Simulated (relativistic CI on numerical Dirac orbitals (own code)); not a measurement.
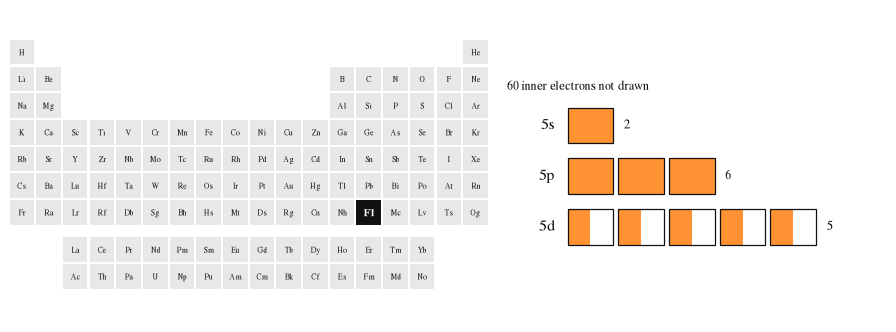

**Figure 1.** Left, the place of flerovium in the periodic table; right, the outer shells of the leading configuration of the lowest level: a box for each of the 2l + 1 orbitals, shaded by the share of the shell that is filled, with the electron count at the right.

## Relativistic CI calculation, with input and output: Fl⁴¹⁺

Fl⁴¹⁺. Computed at this level: non-relativistic limit (c times 1000) of the Dirac-Coulomb CI, KLI orbitals optimised for each configuration (relativistic CI on numerical Dirac orbitals, in-house).

The input:
```
atom Fl  Z=114  charge=41  electrons=73
nucleus A=290  rms_radius_fm=6.1036
hamiltonian dirac-coulomb  breit=off  qed=off  c_scale=1000
orbitals kli  potential=per-configuration
slater_scale 1
correlation none
mixing on
configurations
  [Xe] 4f14 5d5
  [Xe] 4f14 5d4 5f
  [Kr] 4d10 4f14 5s2 5p5 5d6
  [Xe] 4f14 5d3 5f 6s
  [Xe] 4f14 5d4 6p
  [Xe] 4f14 5d3 6s 6p
  [Xe] 4f14 5d3 6s2
  [Xe] 4f14 5d2 5f 6s2
  [Xe] 4f14 5d2 6s2 6p
  [Kr] 4d10 4f14 5p6 5d7
  [Kr] 4d10 4f14 5p5 5d8
end
```

Hardware: 1 thread of Arm Neoverse N1, 54 GiB of memory available, shared host.

Launched within a batch (the task file carries these settings):
```bash
python <driver script> task.json out
```

The program writes its results to a structured record and prints no log; tables and figures of this report are taken from that record.

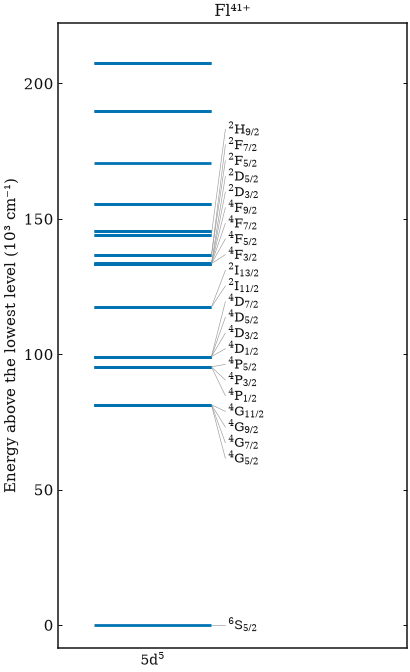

**Figure 2.** Level diagram of Fl⁴¹⁺. The lowest level is 5d⁵ ⁶S₅/₂. The first excited level, 5d⁵ ⁴G₅/₂, lies at 81,400 cm⁻¹. All levels drawn have even parity, so no electric dipole line joins them. The levels are close to LS coupling (mean leading weight 100 % in LS and 50 % in jj).

```csv
Configuration,Level,E (cm⁻¹)
5d⁵,⁶S₅/₂,0
5d⁵,⁴G₅/₂,"81,360"
5d⁵,⁴G₇/₂,"81,360"
5d⁵,⁴G₉/₂,"81,360"
5d⁵,⁴G₁₁/₂,"81,360"
5d⁵,⁴P₁/₂,"95,350"
5d⁵,⁴P₃/₂,"95,350"
5d⁵,⁴P₅/₂,"95,350"
5d⁵,⁴D₁/₂,"99,140"
5d⁵,⁴D₃/₂,"99,140"
5d⁵,⁴D₅/₂,"99,140"
5d⁵,⁴D₇/₂,"99,140"
5d⁵,²I₁₁/₂,"117,500"
5d⁵,²I₁₃/₂,"117,500"
5d⁵,⁴F₃/₂,"133,400"
5d⁵,⁴F₅/₂,"133,400"
5d⁵,⁴F₇/₂,"133,400"
5d⁵,⁴F₉/₂,"133,400"
```

Results in brief:

- outcome: converged
- lowest level: 5p⁶ 5d⁵ ⁶S₅/₂
- first excited level: 5p⁶ 5d⁵ ⁴G₅/₂, 81,357 cm⁻¹
- levels computed: 1569
- SCF iterations: 88
- wall time: 1.5 s

Notes:

Relativity is left out, which matters for an atom this heavy. Limits: only a limited list of configurations is included, so lower levels can be missing; first configuration taken from a lighter isoelectronic ion.
